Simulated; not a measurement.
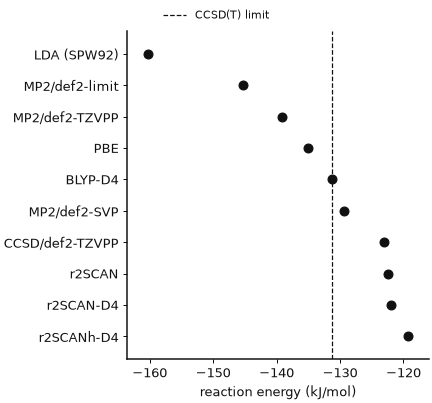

Electronic reaction energy of GeH₃SCl ([SH][GeH2][Cl]) + HO ([OH]) [doublet] → GeH₂SCl ([S][GeH2][Cl]) [doublet] + H₂O (O) (SMILES in brackets) at several levels (functionals in def2-TZVPP unless a basis is named), isolated molecules at PBE0-D4 triple-zeta geometries, minima by their frequencies, no zero-point or thermal terms. The line is frozen-core CCSD(T) at the basis limit (MP2 extrapolated from triple and quadruple zeta, plus CCSD(T) less MP2 in a smaller set). No dispersion term is added to PBE and r2SCAN. The distance of MP2/def2-TZVPP, MP2/def2-SVP and CCSD/def2-TZVPP to the limit includes basis error. The limit lies 6.1 kJ/mol from CCSD(T)/def2-TZVPP, so the line itself is uncertain by a part of that.

Question: What range do the values span, the line included?

Answer: From −160.2 kJ/mol (LDA (SPW92)) to −119.3 kJ/mol (r2SCANh-D4).

Question: Give the values.

Answer:
| level | kJ/mol | less CCSD(T) limit |
| --- | --- | --- |
| LDA (SPW92) | −160.2 | −29.0 |
| MP2/def2-limit | −145.2 | −14.0 |
| MP2/def2-TZVPP | −139.1 | −7.9 |
| PBE | −135.1 | −3.9 |
| BLYP-D4 | −131.2 | 0.0 |
| MP2/def2-SVP | −129.3 | 1.9 |
| CCSD/def2-TZVPP | −123.1 | 8.1 |
| r2SCAN | −122.4 | 8.8 |
| r2SCAN-D4 | −122.0 | 9.2 |
| r2SCANh-D4 | −119.3 | 11.9 |
| CCSD(T) limit | −131.2 | 0.0 |

Caveats: no scalar relativity up to krypton; outer-core shells are correlated without core-valence functions, which makes the correlated values less sure.
